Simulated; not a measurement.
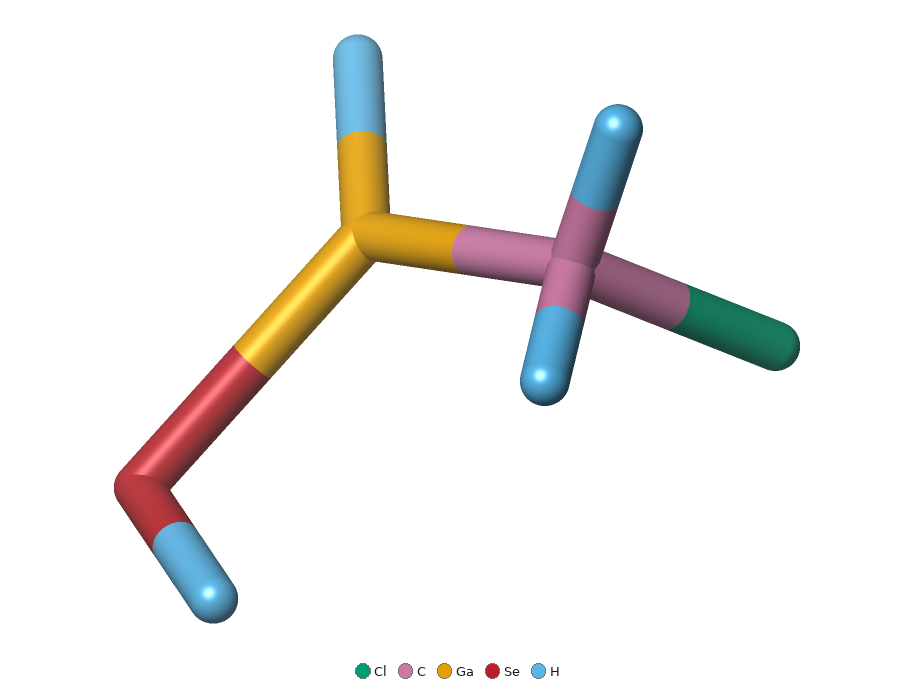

The computed structure is the end point of a PBE-D4/def2-SVP optimisation. No frequency run is at hand to confirm it as a minimum.

What is the molecular formula?

CH4ClGaSe, 8 atoms: 1 carbon, 4 hydrogen, 1 chlorine, 1 gallium and 1 selenium.

What is its SMILES?

Cl[CH2][GaH][SeH]

How many sets of symmetry-equivalent atoms are there?

8: 1 Cl, 1 C, 1 Ga, 1 Se, 1 H, 1 H, 1 H, 1 H.

The run behind this (8 atoms in its input) needed 18 s of wall time on 4 threads of Intel Xeon 6975P-C. The host was shared, and the program was a development build.
